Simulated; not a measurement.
**Run report: CH8AlN, molecular dynamics (part 1 of 3)**

CH8AlN, computed with UKS PBE/def2-SVP.

It belongs to a series of runs on one base structure; here: dynamics from the highest image of the converged band. Figures and captions count atoms from 1; the log counts them from 0 in places.

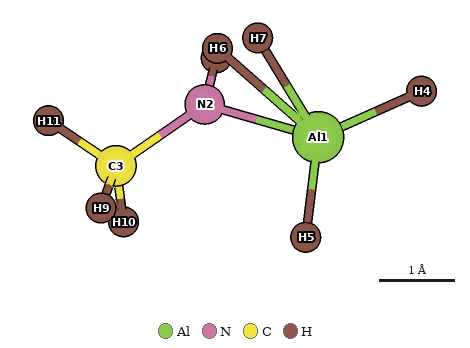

*The input geometry (ball-and-stick view, seen at a tilt; atoms are numbered from 1 in the order of the input). Sticks mark near contacts.*

Bond lengths as drawn: Al–H 1.60 to 1.85 Å, Al–N 1.92 Å, C–H 1.11 Å, C–N 1.46 Å and H–N 1.03 Å.

## Key numbers

| quantity | value |
| --- | --- |
| outcome | finished |
| mean temperature over the second half | 601 K |
| trajectory | 200 steps, 100 fs |
| ensemble | nve |
| temperature in the input | 300.0 K |
| time step | 0.5 fs |
| potential energy (last step) | −9241.8933 eV |
| mean-field energy (last step) | −9241.8933 eV |
| largest force (length of the vector) (last step) | 1.362 eV/Å |
| hardware | 2 threads of Arm Neoverse V2, 24 GiB of memory available, shared host |
| wall time | 6.5 min (CPU time 13 min) |
| peak memory | 0.15 GiB |

## Notes

So short a trajectory is not equilibrated.

## Input
```yaml
crystal:
  periodic: [false, false, false]
  atoms:
    - { symbol: Al, position_ang: [-1.270528, 0.882599, -0.093453] }
    - { symbol: "N", position_ang: [0.12496, -0.288679, 0.517736] }
    - { symbol: C, position_ang: [0.943557, -1.15238, -0.327111] }
    - { symbol: H, position_ang: [-2.444014, 1.148297, 0.960319] }
    - { symbol: H, position_ang: [-1.417192, 0.953209, -1.684094] }
    - { symbol: H, position_ang: [0.407288, 1.172767, 0.531035] }
    - { symbol: H, position_ang: [0.074882, 2.080773, 0.345029] }
    - { symbol: H, position_ang: [0.05821, -0.641068, 1.48057] }
    - { symbol: H, position_ang: [1.093104, -0.675057, -1.317895] }
    - { symbol: H, position_ang: [0.477762, -2.147266, -0.517824] }
    - { symbol: H, position_ang: [1.951973, -1.333294, 0.105788] }
magnetization:
  spin_polarized: true
basis:
  gaussian: { orbitals: def2-SVP }
hamiltonian:
  xc: pbe
md:
  timestep: 0.5
  n_steps: 200
  ensemble: nve
  temperature: 300.0
  initial_velocities: maxwell_boltzmann
  seed: 7069
```

Launch command:
```bash
dft run input.yaml --threads 2 --pin off --max-ram 3072MiB --backend cpu --events-out ev --progress --plain --runs-dir out
```

## The program's output
```
Engine: dft, aarch64-unknown-linux-gnu
Functional definition: PBE
  parameter kappa = 0.804
  parameter beta = 0.06672455060314922
  exchange = pbe_x(kappa = kappa, mu = beta*pi^2/3)
  correlation = pbe_c(beta = beta)
987 factors; their error is unknown
mean field evaluation 1: about -9232.9657 eV, gradient 4.3e1 eV
mean field evaluation 2: about -9198.5995 eV, gradient 8.9e1 eV
mean field evaluation 4: about -9241.4926 eV, gradient 7.0e0 eV
mean field evaluation 8: about -9241.7077 eV, gradient 1.2e-1 eV
mean field evaluation 16: about -9241.6602 eV, gradient 6.2e-5 eV
mean field -9241.66022371 eV, -339.6247489992 hartree, gradient 1.4e-5 eV, S^2 0.000000; 0 other end points of the search recorded, 0 dependent functions left out
the calculation of the forces begins
reference -9241.66026497 eV, -339.6247505154 hartree; 17, 17 occupied and 69, 69 virtual orbitals, 987 factors
md step     0: t =     0.00 fs  T =   300.0 K  F+E_penalty+E_count = -9241.66022371 eV  E_kin = 0.349002 eV  conserved = -9241.31122172 eV  (29 SCF iters)
these checks for a lower state are left out or cut short: starts, cluster_reference, orbital_swaps, neighbouring_geometries, increment
987 factors; their error is unknown
mean field -9241.65388849 eV, -339.6245161840 hartree, gradient 1.4e-5 eV, S^2 0.000000; 0 other end points of the search recorded, 0 dependent functions left out
the calculation of the forces begins
reference -9241.65392981 eV, -339.6245177023 hartree; 17, 17 occupied and 69, 69 virtual orbitals, 987 factors
md step     1: t =     0.50 fs  T =   294.6 K  F+E_penalty+E_count = -9241.65388849 eV  E_kin = 0.342737 eV  conserved = -9241.31115155 eV  (30 SCF iters)
[... from here on the SCF iterations and repeated set-up lines of each step are left out, up to the last step ...]
md step     2: t =     1.00 fs  T =   279.6 K  F+E_penalty+E_count = -9241.63613036 eV  E_kin = 0.325221 eV  conserved = -9241.31090895 eV  (31 SCF iters)
md step     3: t =     1.50 fs  T =   258.1 K  F+E_penalty+E_count = -9241.61082173 eV  E_kin = 0.300263 eV  conserved = -9241.31055843 eV  (31 SCF iters)
md step     4: t =     2.00 fs  T =   234.9 K  F+E_penalty+E_count = -9241.58347353 eV  E_kin = 0.273260 eV  conserved = -9241.31021327 eV  (31 SCF iters)
md step     5: t =     2.50 fs  T =   214.5 K  F+E_penalty+E_count = -9241.55947855 eV  E_kin = 0.249487 eV  conserved = -9241.30999184 eV  (31 SCF iters)
md step     6: t =     3.00 fs  T =   199.7 K  F+E_penalty+E_count = -9241.54230639 eV  E_kin = 0.232347 eV  conserved = -9241.30995944 eV  (31 SCF iters)
md step     7: t =     3.50 fs  T =   191.2 K  F+E_penalty+E_count = -9241.53250074 eV  E_kin = 0.222403 eV  conserved = -9241.31009735 eV  (31 SCF iters)
md step     8: t =     4.00 fs  T =   187.1 K  F+E_penalty+E_count = -9241.52795666 eV  E_kin = 0.217640 eV  conserved = -9241.31031646 eV  (30 SCF iters)
md step     9: t =     4.50 fs  T =   184.6 K  F+E_penalty+E_count = -9241.52526717 eV  E_kin = 0.214759 eV  conserved = -9241.31050806 eV  (31 SCF iters)
md step    10: t =     5.00 fs  T =   181.2 K  F+E_penalty+E_count = -9241.52138866 eV  E_kin = 0.210794 eV  conserved = -9241.31059512 eV  (31 SCF iters)
md step    11: t =     5.50 fs  T =   175.6 K  F+E_penalty+E_count = -9241.51485354 eV  E_kin = 0.204297 eV  conserved = -9241.31055641 eV  (31 SCF iters)
md step    12: t =     6.00 fs  T =   168.2 K  F+E_penalty+E_count = -9241.50614810 eV  E_kin = 0.195729 eV  conserved = -9241.31041887 eV  (31 SCF iters)
md step    13: t =     6.50 fs  T =   160.8 K  F+E_penalty+E_count = -9241.49733032 eV  E_kin = 0.187094 eV  conserved = -9241.31023647 eV  (31 SCF iters)
md step    14: t =     7.00 fs  T =   155.7 K  F+E_penalty+E_count = -9241.49120699 eV  E_kin = 0.181140 eV  conserved = -9241.31006724 eV  (31 SCF iters)
md step    15: t =     7.50 fs  T =   155.1 K  F+E_penalty+E_count = -9241.49042180 eV  E_kin = 0.180465 eV  conserved = -9241.30995722 eV  (31 SCF iters)
md step    16: t =     8.00 fs  T =   160.6 K  F+E_penalty+E_count = -9241.49671151 eV  E_kin = 0.186778 eV  conserved = -9241.30993309 eV  (31 SCF iters)
md step    17: t =     8.50 fs  T =   172.3 K  F+E_penalty+E_count = -9241.51046867 eV  E_kin = 0.200469 eV  conserved = -9241.30999941 eV  (30 SCF iters)
md step    18: t =     9.00 fs  T =   189.6 K  F+E_penalty+E_count = -9241.53065630 eV  E_kin = 0.220515 eV  conserved = -9241.31014100 eV  (29 SCF iters)
md step    19: t =     9.50 fs  T =   210.4 K  F+E_penalty+E_count = -9241.55504280 eV  E_kin = 0.244715 eV  conserved = -9241.31032821 eV  (31 SCF iters)
md step    20: t =    10.00 fs  T =   232.2 K  F+E_penalty+E_count = -9241.58067574 eV  E_kin = 0.270152 eV  conserved = -9241.31052343 eV  (31 SCF iters)
md step    21: t =    10.50 fs  T =   252.6 K  F+E_penalty+E_count = -9241.60449265 eV  E_kin = 0.293806 eV  conserved = -9241.31068649 eV  (31 SCF iters)
md step    22: t =    11.00 fs  T =   269.2 K  F+E_penalty+E_count = -9241.62397544 eV  E_kin = 0.313197 eV  conserved = -9241.31077856 eV  (31 SCF iters)
md step    23: t =    11.50 fs  T =   281.1 K  F+E_penalty+E_count = -9241.63776696 eV  E_kin = 0.326998 eV  conserved = -9241.31076910 eV  (31 SCF iters)
md step    24: t =    12.00 fs  T =   288.4 K  F+E_penalty+E_count = -9241.64613686 eV  E_kin = 0.335490 eV  conserved = -9241.31064705 eV  (31 SCF iters)
md step    25: t =    12.50 fs  T =   292.9 K  F+E_penalty+E_count = -9241.65111974 eV  E_kin = 0.340685 eV  conserved = -9241.31043523 eV  (31 SCF iters)
md step    26: t =    13.00 fs  T =   297.4 K  F+E_penalty+E_count = -9241.65611783 eV  E_kin = 0.345921 eV  conserved = -9241.31019694 eV  (31 SCF iters)
md step    27: t =    13.50 fs  T =   305.1 K  F+E_penalty+E_count = -9241.66489701 eV  E_kin = 0.354877 eV  conserved = -9241.31001983 eV  (31 SCF iters)
md step    28: t =    14.00 fs  T =   318.3 K  F+E_penalty+E_count = -9241.68023815 eV  E_kin = 0.370261 eV  conserved = -9241.30997722 eV  (30 SCF iters)
md step    29: t =    14.50 fs  T =   337.6 K  F+E_penalty+E_count = -9241.70283039 eV  E_kin = 0.392743 eV  conserved = -9241.31008702 eV  (30 SCF iters)
md step    30: t =    15.00 fs  T =   361.6 K  F+E_penalty+E_count = -9241.73100048 eV  E_kin = 0.420699 eV  conserved = -9241.31030106 eV  (29 SCF iters)
md step    31: t =    15.50 fs  T =   387.6 K  F+E_penalty+E_count = -9241.76143922 eV  E_kin = 0.450907 eV  conserved = -9241.31053197 eV  (31 SCF iters)
md step    32: t =    16.00 fs  T =   412.5 K  F+E_penalty+E_count = -9241.79052963 eV  E_kin = 0.479832 eV  conserved = -9241.31069799 eV  (31 SCF iters)
md step    33: t =    16.50 fs  T =   434.0 K  F+E_penalty+E_count = -9241.81561263 eV  E_kin = 0.504857 eV  conserved = -9241.31075543 eV  (30 SCF iters)
md step    34: t =    17.00 fs  T =   451.3 K  F+E_penalty+E_count = -9241.83569323 eV  E_kin = 0.524988 eV  conserved = -9241.31070500 eV  (30 SCF iters)
md step    35: t =    17.50 fs  T =   464.9 K  F+E_penalty+E_count = -9241.85147014 eV  E_kin = 0.540892 eV  conserved = -9241.31057806 eV  (31 SCF iters)
md step    36: t =    18.00 fs  T =   476.6 K  F+E_penalty+E_count = -9241.86487530 eV  E_kin = 0.554458 eV  conserved = -9241.31041764 eV  (30 SCF iters)
md step    37: t =    18.50 fs  T =   488.4 K  F+E_penalty+E_count = -9241.87840665 eV  E_kin = 0.568142 eV  conserved = -9241.31026441 eV  (30 SCF iters)
md step    38: t =    19.00 fs  T =   502.3 K  F+E_penalty+E_count = -9241.89447630 eV  E_kin = 0.584326 eV  conserved = -9241.31015041 eV  (31 SCF iters)
md step    39: t =    19.50 fs  T =   519.9 K  F+E_penalty+E_count = -9241.91488242 eV  E_kin = 0.604784 eV  conserved = -9241.31009839 eV  (29 SCF iters)
md step    40: t =    20.00 fs  T =   541.8 K  F+E_penalty+E_count = -9241.94042668 eV  E_kin = 0.630304 eV  conserved = -9241.31012311 eV  (31 SCF iters)
md step    41: t =    20.50 fs  T =   567.7 K  F+E_penalty+E_count = -9241.97067579 eV  E_kin = 0.660447 eV  conserved = -9241.31022899 eV  (30 SCF iters)
md step    42: t =    21.00 fs  T =   596.1 K  F+E_penalty+E_count = -9242.00390275 eV  E_kin = 0.693498 eV  conserved = -9241.31040497 eV  (30 SCF iters)
md step    43: t =    21.50 fs  T =   624.6 K  F+E_penalty+E_count = -9242.03728466 eV  E_kin = 0.726665 eV  conserved = -9241.31061965 eV  (30 SCF iters)
md step    44: t =    22.00 fs  T =   650.4 K  F+E_penalty+E_count = -9242.06742352 eV  E_kin = 0.756601 eV  conserved = -9241.31082209 eV  (30 SCF iters)
md step    45: t =    22.50 fs  T =   670.7 K  F+E_penalty+E_count = -9242.09116081 eV  E_kin = 0.780208 eV  conserved = -9241.31095255 eV  (30 SCF iters)
md step    46: t =    23.00 fs  T =   683.8 K  F+E_penalty+E_count = -9242.10650560 eV  E_kin = 0.795542 eV  conserved = -9241.31096367 eV  (31 SCF iters)
md step    47: t =    23.50 fs  T =   689.8 K  F+E_penalty+E_count = -9242.11335556 eV  E_kin = 0.802514 eV  conserved = -9241.31084206 eV  (31 SCF iters)
md step    48: t =    24.00 fs  T =   690.3 K  F+E_penalty+E_count = -9242.11366616 eV  E_kin = 0.803042 eV  conserved = -9241.31062463 eV  (30 SCF iters)
md step    49: t =    24.50 fs  T =   688.1 K  F+E_penalty+E_count = -9242.11084989 eV  E_kin = 0.800457 eV  conserved = -9241.31039277 eV  (30 SCF iters)
md step    50: t =    25.00 fs  T =   686.2 K  F+E_penalty+E_count = -9242.10851082 eV  E_kin = 0.798270 eV  conserved = -9241.31024126 eV  (30 SCF iters)
md step    51: t =    25.50 fs  T =   686.6 K  F+E_penalty+E_count = -9242.10899567 eV  E_kin = 0.798763 eV  conserved = -9241.31023298 eV  (31 SCF iters)
md step    52: t =    26.00 fs  T =   689.5 K  F+E_penalty+E_count = -9242.11243919 eV  E_kin = 0.802073 eV  conserved = -9241.31036611 eV  (30 SCF iters)
md step    53: t =    26.50 fs  T =   693.0 K  F+E_penalty+E_count = -9242.11678998 eV  E_kin = 0.806214 eV  conserved = -9241.31057590 eV  (30 SCF iters)
md step    54: t =    27.00 fs  T =   694.6 K  F+E_penalty+E_count = -9242.11879062 eV  E_kin = 0.808021 eV  conserved = -9241.31076939 eV  (31 SCF iters)
md step    55: t =    27.50 fs  T =   691.6 K  F+E_penalty+E_count = -9242.11539903 eV  E_kin = 0.804530 eV  conserved = -9241.31086903 eV  (31 SCF iters)
md step    56: t =    28.00 fs  T =   682.7 K  F+E_penalty+E_count = -9242.10499557 eV  E_kin = 0.794155 eV  conserved = -9241.31084041 eV  (31 SCF iters)
md step    57: t =    28.50 fs  T =   668.1 K  F+E_penalty+E_count = -9242.08794461 eV  E_kin = 0.777249 eV  conserved = -9241.31069536 eV  (30 SCF iters)
md step    58: t =    29.00 fs  T =   649.8 K  F+E_penalty+E_count = -9242.06644098 eV  E_kin = 0.755963 eV  conserved = -9241.31047840 eV  (31 SCF iters)
md step    59: t =    29.50 fs  T =   630.6 K  F+E_penalty+E_count = -9242.04383278 eV  E_kin = 0.733584 eV  conserved = -9241.31024847 eV  (31 SCF iters)
md step    60: t =    30.00 fs  T =   613.4 K  F+E_penalty+E_count = -9242.02370243 eV  E_kin = 0.713640 eV  conserved = -9241.31006236 eV  (31 SCF iters)
md step    61: t =    30.50 fs  T =   600.9 K  F+E_penalty+E_count = -9242.00896862 eV  E_kin = 0.699007 eV  conserved = -9241.30996186 eV  (31 SCF iters)
md step    62: t =    31.00 fs  T =   594.2 K  F+E_penalty+E_count = -9242.00121556 eV  E_kin = 0.691249 eV  conserved = -9241.30996614 eV  (31 SCF iters)
md step    63: t =    31.50 fs  T =   593.4 K  F+E_penalty+E_count = -9242.00038209 eV  E_kin = 0.690313 eV  conserved = -9241.31006891 eV  (31 SCF iters)
md step    64: t =    32.00 fs  T =   597.1 K  F+E_penalty+E_count = -9242.00485283 eV  E_kin = 0.694610 eV  conserved = -9241.31024262 eV  (30 SCF iters)
md step    65: t =    32.50 fs  T =   603.0 K  F+E_penalty+E_count = -9242.01189456 eV  E_kin = 0.701449 eV  conserved = -9241.31044591 eV  (31 SCF iters)
md step    66: t =    33.00 fs  T =   608.3 K  F+E_penalty+E_count = -9242.01832223 eV  E_kin = 0.707691 eV  conserved = -9241.31063114 eV  (31 SCF iters)
md step    67: t =    33.50 fs  T =   610.8 K  F+E_penalty+E_count = -9242.02126945 eV  E_kin = 0.710519 eV  conserved = -9241.31075089 eV  (31 SCF iters)
md step    68: t =    34.00 fs  T =   608.7 K  F+E_penalty+E_count = -9242.01894289 eV  E_kin = 0.708176 eV  conserved = -9241.31076709 eV  (31 SCF iters)
md step    69: t =    34.50 fs  T =   602.2 K  F+E_penalty+E_count = -9242.01120602 eV  E_kin = 0.700541 eV  conserved = -9241.31066462 eV  (31 SCF iters)
md step    70: t =    35.00 fs  T =   592.5 K  F+E_penalty+E_count = -9241.99977616 eV  E_kin = 0.689309 eV  conserved = -9241.31046687 eV  (30 SCF iters)
md step    71: t =    35.50 fs  T =   582.4 K  F+E_penalty+E_count = -9241.98781579 eV  E_kin = 0.677575 eV  conserved = -9241.31024044 eV  (30 SCF iters)
md step    72: t =    36.00 fs  T =   574.9 K  F+E_penalty+E_count = -9241.97887257 eV  E_kin = 0.668796 eV  conserved = -9241.31007672 eV  (30 SCF iters)
md step    73: t =    36.50 fs  T =   572.0 K  F+E_penalty+E_count = -9241.97547255 eV  E_kin = 0.665422 eV  conserved = -9241.31005046 eV  (31 SCF iters)
md step    74: t =    37.00 fs  T =   574.1 K  F+E_penalty+E_count = -9241.97799618 eV  E_kin = 0.667819 eV  conserved = -9241.31017681 eV  (31 SCF iters)
md step    75: t =    37.50 fs  T =   579.4 K  F+E_penalty+E_count = -9241.98446573 eV  E_kin = 0.674067 eV  conserved = -9241.31039851 eV  (31 SCF iters)
md step    76: t =    38.00 fs  T =   585.2 K  F+E_penalty+E_count = -9241.99142736 eV  E_kin = 0.680813 eV  conserved = -9241.31061410 eV  (31 SCF iters)
md step    77: t =    38.50 fs  T =   588.6 K  F+E_penalty+E_count = -9241.99549577 eV  E_kin = 0.684764 eV  conserved = -9241.31073144 eV  (30 SCF iters)
md step    78: t =    39.00 fs  T =   588.0 K  F+E_penalty+E_count = -9241.99477019 eV  E_kin = 0.684060 eV  conserved = -9241.31071049 eV  (31 SCF iters)
md step    79: t =    39.50 fs  T =   583.6 K  F+E_penalty+E_count = -9241.98946889 eV  E_kin = 0.678894 eV  conserved = -9241.31057468 eV  (31 SCF iters)
md step    80: t =    40.00 fs  T =   577.0 K  F+E_penalty+E_count = -9241.98160185 eV  E_kin = 0.671213 eV  conserved = -9241.31038905 eV  (30 SCF iters)
md step    81: t =    40.50 fs  T =   570.6 K  F+E_penalty+E_count = -9241.97399219 eV  E_kin = 0.663768 eV  conserved = -9241.31022459 eV  (31 SCF iters)
md step    82: t =    41.00 fs  T =   566.5 K  F+E_penalty+E_count = -9241.96919047 eV  E_kin = 0.659064 eV  conserved = -9241.31012683 eV  (31 SCF iters)
md step    83: t =    41.50 fs  T =   566.2 K  F+E_penalty+E_count = -9241.96875277 eV  E_kin = 0.658647 eV  conserved = -9241.31010529 eV  (31 SCF iters)
md step    84: t =    42.00 fs  T =   569.8 K  F+E_penalty+E_count = -9241.97305905 eV  E_kin = 0.662916 eV  conserved = -9241.31014297 eV  (31 SCF iters)
md step    85: t =    42.50 fs  T =   577.1 K  F+E_penalty+E_count = -9241.98154262 eV  E_kin = 0.671327 eV  conserved = -9241.31021565 eV  (31 SCF iters)
md step    86: t =    43.00 fs  T =   586.9 K  F+E_penalty+E_count = -9241.99304904 eV  E_kin = 0.682742 eV  conserved = -9241.31030672 eV  (31 SCF iters)
md step    87: t =    43.50 fs  T =   598.0 K  F+E_penalty+E_count = -9242.00610030 eV  E_kin = 0.695691 eV  conserved = -9241.31040968 eV  (31 SCF iters)
md step    88: t =    44.00 fs  T =   609.0 K  F+E_penalty+E_count = -9242.01902205 eV  E_kin = 0.708503 eV  conserved = -9241.31051929 eV  (31 SCF iters)
md step    89: t =    44.50 fs  T =   618.4 K  F+E_penalty+E_count = -9242.03005454 eV  E_kin = 0.719433 eV  conserved = -9241.31062129 eV  (31 SCF iters)
md step    90: t =    45.00 fs  T =   624.8 K  F+E_penalty+E_count = -9242.03759548 eV  E_kin = 0.726906 eV  conserved = -9241.31068936 eV  (31 SCF iters)
md step    91: t =    45.50 fs  T =   627.4 K  F+E_penalty+E_count = -9242.04061083 eV  E_kin = 0.729917 eV  conserved = -9241.31069413 eV  (31 SCF iters)
md step    92: t =    46.00 fs  T =   626.2 K  F+E_penalty+E_count = -9242.03907412 eV  E_kin = 0.728454 eV  conserved = -9241.31062019 eV  (31 SCF iters)
md step    93: t =    46.50 fs  T =   622.1 K  F+E_penalty+E_count = -9242.03417932 eV  E_kin = 0.723698 eV  conserved = -9241.31048158 eV  (31 SCF iters)
md step    94: t =    47.00 fs  T =   617.0 K  F+E_penalty+E_count = -9242.02810254 eV  E_kin = 0.717778 eV  conserved = -9241.31032438 eV  (31 SCF iters)
md step    95: t =    47.50 fs  T =   613.0 K  F+E_penalty+E_count = -9242.02328571 eV  E_kin = 0.713075 eV  conserved = -9241.31021025 eV  (32 SCF iters)
md step    96: t =    48.00 fs  T =   611.4 K  F+E_penalty+E_count = -9242.02149598 eV  E_kin = 0.711309 eV  conserved = -9241.31018682 eV  (32 SCF iters)
md step    97: t =    48.50 fs  T =   612.8 K  F+E_penalty+E_count = -9242.02310552 eV  E_kin = 0.712844 eV  conserved = -9241.31026186 eV  (31 SCF iters)
md step    98: t =    49.00 fs  T =   616.0 K  F+E_penalty+E_count = -9242.02697430 eV  E_kin = 0.716576 eV  conserved = -9241.31039797 eV  (31 SCF iters)
md step    99: t =    49.50 fs  T =   619.3 K  F+E_penalty+E_count = -9242.03100911 eV  E_kin = 0.720476 eV  conserved = -9241.31053317 eV  (31 SCF iters)
md step   100: t =    50.00 fs  T =   621.0 K  F+E_penalty+E_count = -9242.03310320 eV  E_kin = 0.722491 eV  conserved = -9241.31061192 eV  (31 SCF iters)
md step   101: t =    50.50 fs  T =   620.1 K  F+E_penalty+E_count = -9242.03198885 eV  E_kin = 0.721380 eV  conserved = -9241.31060929 eV  (31 SCF iters)
md step   102: t =    51.00 fs  T =   616.4 K  F+E_penalty+E_count = -9242.02763531 eV  E_kin = 0.717099 eV  conserved = -9241.31053657 eV  (31 SCF iters)
md step   103: t =    51.50 fs  T =   610.9 K  F+E_penalty+E_count = -9242.02110349 eV  E_kin = 0.710676 eV  conserved = -9241.31042752 eV  (31 SCF iters)
```
